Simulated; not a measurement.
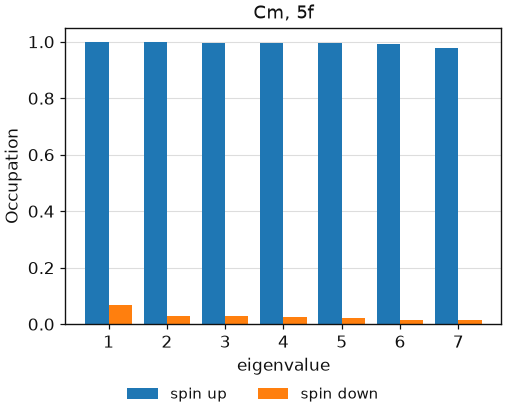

Eigenvalues of the local occupation matrix of the f shell (Löwdin-orthogonalised atomic projectors).

System: CmSe2, space group P4/nmm, 6 atoms in the cell, UAs2 type; a = 4.30 Å, b = 4.30 Å, c = 7.59 Å, α = 90.00°, β = 90.00°, γ = 90.00°.

Method: DFT PBE+U+J, scalar-relativistic, plane waves, PAW, U = 4 eV, J = 0.7 eV on Cm atom 1 f; U = 4 eV, J = 0.7 eV on Cm atom 2 f, spin-polarised, 5×5×3 k mesh, 420 eV cutoff, Gaussian smearing of 0.05 eV.

### How many states of the shell are filled, counting eigenvalues over 0.6?

Counting eigenvalues over 0.6 as filled, Cm has 7 filled f states (f⁷), 7 up and 0 down; the eigenvalues sum to 7.1. The small eigenvalues come from mixing with neighbours' orbitals.

The run may have settled in a state above the lowest, so this need not be the ground state. Start of the run: total moment locked. Such runs often end in metastable states, so this need not be the lowest one. The atoms aren't at rest in this cell (largest force 5.2 eV/Å), so the relaxed material can differ. The shell occupations typed at the start changed during the run. Moments were held by a constraint, so this isn't a free state. The cell is at 15 GPa in this functional. Spin-orbit coupling is left out, which matters for Cm.

Timing: the run behind this (6 atoms in its input) took 10 s of wall time on 4 threads of Arm Neoverse V1, with a peak memory of 0.69 GiB. The command was `dft run input.yaml --threads 4 --pin off --max-ram 6144MiB --backend cpu --events-out ev --progress --plain --runs-dir out`. The host was shared, so the time is rough. The program was a development build.
